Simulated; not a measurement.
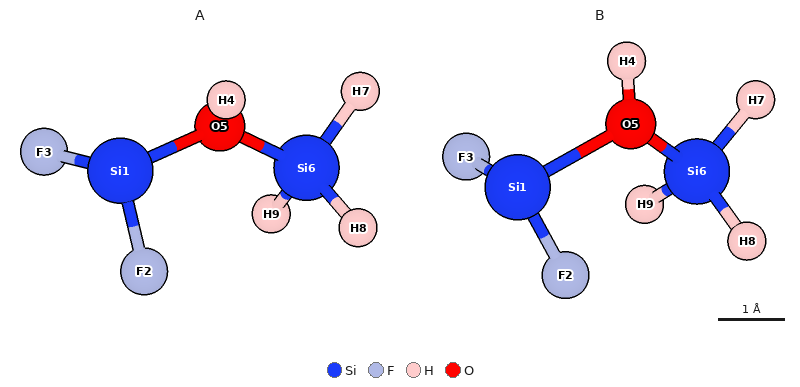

Two geometries of Si2H4OF2 (started from a transition state, displaced along its imaginary mode), drawn at one scale. One is the start of a relaxation, the other its converged end. Style: ball-and-stick. Shown at a tilt.

All numbers below come from an electronic-structure code, RKS PBE0-D4/def2-TZVP. Settings: force threshold 0.005 eV/Å; at most 200 steps.

Q: Which geometry has the lower energy?

A: Structure B is the relaxed one. H4 moves most after the best rigid fit: 0.75 Å. By element the largest moves are H 0.75 Å, F 0.41 Å, O 0.41 Å, Si 0.26 Å. Some distances before and after: Si1–H4 1.955 → 2.647 Å, Si1–O5 1.950 → 2.101 Å, H4–O5 0.910 → 0.962 Å, O5–Si6 1.747 → 1.704 Å. Among the angles between lasting bonds that change: Si1–O5–H4 76.8° → 114.4°, Si1–O5–Si6 138.1° → 121.2°, F2–Si1–O5 93.9° → 83.7°. After 27 accepted moves (30 points after the start) the energy has fallen by 13.7 kcal/mol. The largest force component goes from 4.1 to 0.0024 eV/Å. The line search rejected the trial steps at points 10, 21, 23 of the run, counted from 0. The forces were under the threshold at step 11 (counted from 0), but the run went on from there. Cost: 82 s on 4 threads of Arm Neoverse V2, with other jobs on the host.
